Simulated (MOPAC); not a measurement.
**MNDO run of C2H5Ge (SMILES C=[CH][GeH2])**

What is the adiabatic ionisation energy of C2H5Ge at MNDO? 

The results are computed with MOPAC 23.2.5.

11 further runs of the same task are left out: 11 set aside as unsound or not needed.

### Step 1. The system as given

The species is C2H5Ge (8 atoms), meant as a doublet with charge 0. SMILES: `C=[CH][GeH2]`. All atoms were displaced at random from a relaxed shape. The run starts from this shape.

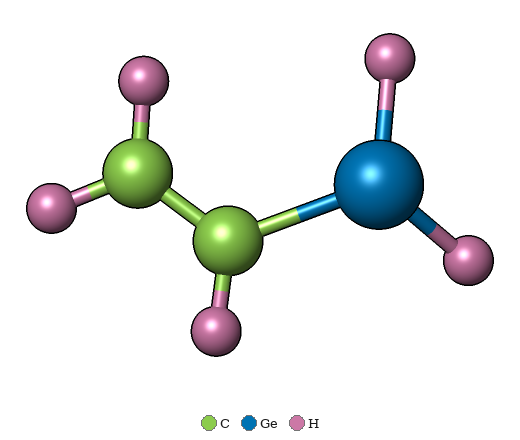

Viewed from a chosen angle; carbon green, germanium blue, hydrogen pink.

### Step 2. A structure relaxation at MNDO

Input file run.mop:

```
MNDO PRECISE MULLIK DOUBLET EF GNORM=0.02 UHF DISP CYCLES=300 AUX(PRECISION=9) THREADS=1
C2H5Ge charge 0

C     -0.549078     1.088270    -0.566922
C     -0.573355     0.044684     0.260797
Ge     0.982926    -0.940102     0.727113
H     -1.460408     1.651139    -0.796109
H      0.358597     1.448427    -1.039501
H     -1.504868    -0.258913     0.695749
H      2.162451    -0.700876    -0.260380
H      0.725066    -2.441378     0.939953
```

Launch:

```sh
$ mopac run.mop
```

run.out:

```text
MOPAC v23.2.5
MNDO CALCULATION RESULTS
[...]
 *  GNORM      - EXIT WHEN GRADIENT NORM DROPS BELOW 0.020
[...]
           Empirical Formula: C2 H5 Ge  =     8 atoms
      MOLECULAR POINT GROUP   :   C1
[...]
 CYCLE:     1 TIME:   0.016 TIME LEFT:  2.00D  GRAD.:    59.341 HEAT:  44.52913
[...]
 CYCLE:    40 TIME:   0.004 TIME LEFT:  2.00D  GRAD.:     0.007 HEAT:  41.73910
[...]
     SCF FIELD WAS ACHIEVED
[...]
                              SUM =         41.73910 KCAL/MOL = FINAL HEAT OF FORMATION
          TOTAL ENERGY            =       -404.97041 EV
          ELECTRONIC ENERGY       =      -1138.38277 EV
          CORE-CORE REPULSION     =        733.41236 EV
          COSMO AREA              =        111.11 SQUARE ANGSTROMS
          COSMO VOLUME            =         99.19 CUBIC ANGSTROMS
          GRADIENT NORM           =          0.00666          =       0.00236 PER ATOM
          IONIZATION POTENTIAL    =          7.876834 EV
          ALPHA SOMO LUMO (EV)    =         -7.877  1.259
          BETA  SOMO LUMO (EV)    =        -10.218  0.370
          NO. OF ALPHA ELECTRONS  =          9
          NO. OF BETA  ELECTRONS  =          8
          MOLECULAR WEIGHT        =        101.6515         POINT GROUP:  C1
[...]
                             CARTESIAN COORDINATES
   1    C       -0.585367008     1.129991955    -0.563585114
   2    C       -0.509583993     0.037631190     0.219688562
   3   Ge        1.001582436    -0.949373540     0.740966479
   4    H       -1.523990322     1.630101766    -0.804389107
   5    H        0.281590606     1.607890192    -1.020089846
   6    H       -1.457698930    -0.346891347     0.617416395
   7    H        2.091633290    -0.872727567    -0.264877260
   8    H        0.636105061    -2.360971590     1.024474405
           Empirical Formula: C2 H5 Ge  =     8 atoms
      MOLECULAR POINT GROUP   :   C1
[...]
              NET ATOMIC CHARGES AND DIPOLE CONTRIBUTIONS
  ATOM NO.   TYPE          CHARGE      No. of ELECS.   s-Pop       p-Pop
    1          C          -0.015862        4.0159     1.23262     2.78324
    2          C          -0.485413        4.4854     1.30246     3.18295
    3         Ge           1.165844        2.8342     1.00060     1.83356
    4          H           0.027342        0.9727     0.97266
    5          H           0.026756        0.9732     0.97324
    6          H           0.037310        0.9627     0.96269
    7          H          -0.377690        1.3777     1.37769
    8          H          -0.378287        1.3783     1.37829
 DIPOLE           X         Y         Z       TOTAL
 POINT-CHG.     1.466     0.742     2.173     2.724
 HYBRID        -1.236    -0.129    -1.393     1.866
 SUM            0.230     0.613     0.780     1.018
[...]
                    (S**2)  =    0.856610
[...]
 * JOB ENDED NORMALLY *
[...]
```

Run time: 0.22 s. Hardware: 1 thread of Intel Xeon Platinum 8259CL at 2.50GHz (Skylake/Cascade Lake), shared host.

Step by step:

```tsv
step	energy from the first frame kept (eV)	largest force (eV/Å)
0	0.0000	1.5774
2	-0.0733	1.1325
4	-0.0969	0.3032
6	-0.1052	0.2054
8	-0.1108	0.1603
10	-0.1144	0.0971
12	-0.1170	0.0827
14	-0.1188	0.0561
16	-0.1196	0.0242
18	-0.1199	0.0165
20	-0.1200	0.0105
22	-0.1201	0.0123
24	-0.1201	0.0093
26	-0.1203	0.0419
28	-0.1206	0.0114
30	-0.1209	0.0192
32	-0.1209	0.0114
34	-0.1210	0.0074
36	-0.1210	0.0092
38	-0.1210	0.0007
39	-0.1210	0.0002
```

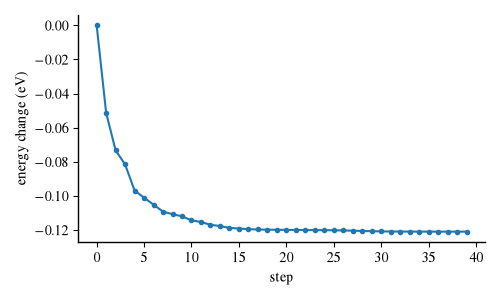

Energy along the run.

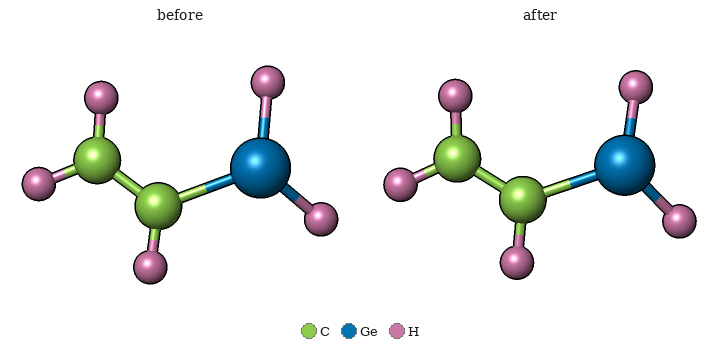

Before and after, at one scale.

After the run. Bond lengths: C1–C2 1.346 Å, C2–Ge3 1.879 Å, C1–H4 1.090 Å, C1–H5 1.090 Å, C2–H6 1.098 Å, Ge3–H7 1.485 Å, Ge3–H8 1.485 Å. Angles: C1–C2–Ge3 129.3°, C1–C2–H6 116.5°, Ge3–C2–H6 114.2°, C2–C1–H4 123.3°, C2–C1–H5 123.7°, C2–Ge3–H7 112.0°, C2–Ge3–H8 110.8°, H4–C1–H5 113.0°, H7–Ge3–H8 111.0°.

### Step 3. The singlet cation: a geometry optimisation at MNDO

Input file run.mop:

```
CHARGE=1 CYCLES=300 GNORM=0.05 DISP MNDO AUX(PRECISION=9) THREADS=1
optimise of C2H5Ge

C -0.585367 1 1.129992 1 -0.563585 1
C -0.509584 1 0.037631 1 0.219689 1
Ge 1.001582 1 -0.949374 1 0.740966 1
H -1.523990 1 1.630102 1 -0.804389 1
H 0.281591 1 1.607890 1 -1.020090 1
H -1.457699 1 -0.346891 1 0.617416 1
H 2.091633 1 -0.872728 1 -0.264877 1
H 0.636105 1 -2.360972 1 1.024474 1
```

Launch:

```sh
$ mopac run.mop
```

run.out:

```text
MOPAC v23.2.5
MNDO CALCULATION RESULTS
[...]
 *  GNORM      - EXIT WHEN GRADIENT NORM DROPS BELOW 0.050
[...]
           Empirical Formula: C2 H5 Ge  =     8 atoms
      MOLECULAR POINT GROUP   :   C1
[...]
 CYCLE:     1 TIME:   0.004 TIME LEFT:  2.00D  GRAD.:    82.990 HEAT:  215.9424
[...]
 CYCLE:    29 TIME:   0.000 TIME LEFT:  2.00D  GRAD.:     0.042 HEAT:  200.8269
[...]
     SCF FIELD WAS ACHIEVED
[...]
                              SUM =        200.82687 KCAL/MOL = FINAL HEAT OF FORMATION
          TOTAL ENERGY            =       -398.07171 EV
          ELECTRONIC ENERGY       =      -1133.21744 EV
          CORE-CORE REPULSION     =        735.14572 EV
          COSMO AREA              =        110.34 SQUARE ANGSTROMS
          COSMO VOLUME            =         98.40 CUBIC ANGSTROMS
          GRADIENT NORM           =          0.04152          =       0.01468 PER ATOM
          IONIZATION POTENTIAL    =         15.433545 EV
          HOMO LUMO ENERGIES (EV) =        -15.434 -6.234
          NO. OF FILLED LEVELS    =          8
          MOLECULAR WEIGHT        =        101.6515         POINT GROUP:  Cs
[...]
                             CARTESIAN COORDINATES
   1    C       -0.586931020     1.153486373    -0.541242302
   2    C       -0.478450658     0.034498685     0.205443493
   3   Ge        0.952354813    -1.012019456     0.626787912
   4    H       -1.535448839     1.671069254    -0.699273944
   5    H        0.258490754     1.628045413    -1.044212718
   6    H       -1.426621681    -0.316199185     0.644150522
   7    H        2.280109616    -0.677849401     0.114209566
   8    H        0.766802022    -2.186314576     1.478683130
           Empirical Formula: C2 H5 Ge  =     8 atoms
      MOLECULAR POINT GROUP   :   Cs
[...]
              NET ATOMIC CHARGES AND DIPOLE CONTRIBUTIONS
  ATOM NO.   TYPE          CHARGE      No. of ELECS.   s-Pop       p-Pop
    1          C           0.196990        3.8030     1.24437     2.55864
    2          C          -0.730102        4.7301     1.29184     3.43826
    3         Ge           1.937633        2.0624     0.89516     1.16720
    4          H           0.080416        0.9196     0.91958
    5          H           0.050648        0.9494     0.94935
    6          H           0.096382        0.9036     0.90362
    7          H          -0.318679        1.3187     1.31868
    8          H          -0.313288        1.3133     1.31329
 DIPOLE           X         Y         Z       TOTAL
 POINT-CHG.     1.473    -0.434    -0.008     1.536
 HYBRID        -0.698     0.380    -0.116     0.803
 SUM            0.775    -0.055    -0.124     0.787
[...]
 * JOB ENDED NORMALLY *
[...]
```

Wall time 0.12 s (1 thread of Intel Xeon Platinum 8259CL at 2.50GHz (Skylake/Cascade Lake), shared host).

Step by step:

```tsv
step	energy from the first frame kept (eV)	largest force (eV/Å)
0	0.0000	3.0129
2	-0.2489	3.9248
4	-0.5119	1.8340
6	-0.6201	0.7800
8	-0.6415	0.3370
10	-0.6510	0.1987
12	-0.6548	0.0954
14	-0.6553	0.0372
16	-0.6554	0.0062
18	-0.6555	0.0050
20	-0.6555	0.0024
22	-0.6555	0.0026
24	-0.6555	0.0023
26	-0.6555	0.0022
28	-0.6555	0.0010
```

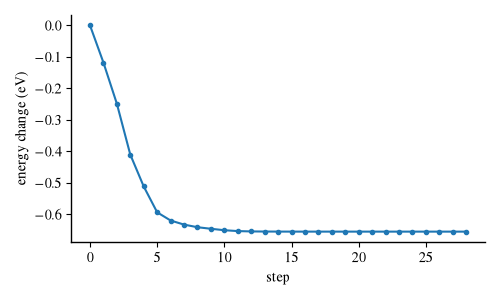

Energy along the run.

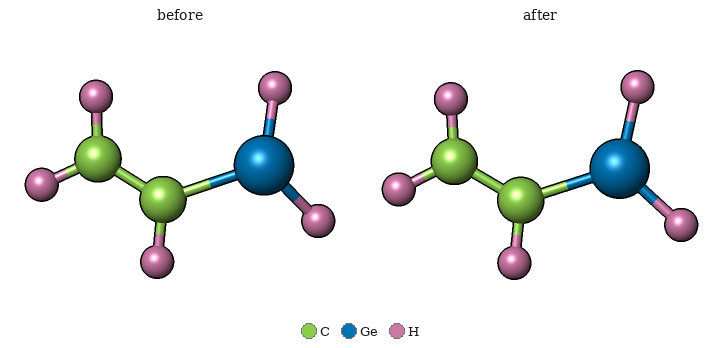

Before and after, at one scale.

After the run. Bond lengths: C1–C2 1.350 Å, C2–Ge3 1.822 Å, C1–H4 1.092 Å, C1–H5 1.092 Å, C2–H6 1.102 Å, Ge3–H7 1.462 Å, Ge3–H8 1.463 Å. Angles: C1–C2–Ge3 131.9°, C1–C2–H6 114.5°, Ge3–C2–H6 113.6°, C2–C1–H4 122.9°, C2–C1–H5 123.6°, C2–Ge3–H7 120.1°, C2–Ge3–H8 119.7°, H4–C1–H5 113.6°, H7–Ge3–H8 120.2°.

### Step 4. Outcome

Level: MNDO.

| quantity | value |
| --- | --- |
| run 1, MNDO: total energy at the end | -14.88239 Eh |
| run 1, MNDO: dipole moment | 1.02 D |
| run 1, MNDO: HOMO energy (over α and β) | -7.88 eV |
| run 1, MNDO: LUMO energy (over α and β) | 0.37 eV |
| run 1, MNDO: heat of formation | 41.7 kcal/mol |
| run 1, MNDO: ⟨S²⟩ | 0.857 |
| singlet cation: total energy at the end | -14.62887 Eh |
| singlet cation: HOMO energy | -15.43 eV |
| singlet cation: LUMO energy | -6.23 eV |
| singlet cation: HOMO–LUMO gap | 9.20 eV |
| singlet cation: heat of formation | 200.8 kcal/mol |
| adiabatic ionisation energy (to the singlet cation, no zero-point term) | 6.899 eV |

In words: The adiabatic ionisation energy (to the singlet cation, no zero-point term) is 6.90 eV (159 kcal/mol). ⟨S²⟩ (run 1, MNDO) is 0.86 where a pure doublet has 0.75: the reference is spin-contaminated. The optimisation (run 1, MNDO) took 39 steps and changed the energy by -0.121 eV. Mulliken charges (run 1, MNDO) run from -0.63 on C2 to +1.46 on Ge3. The optimisation (singlet cation) took 28 steps and changed the energy by -0.655 eV.
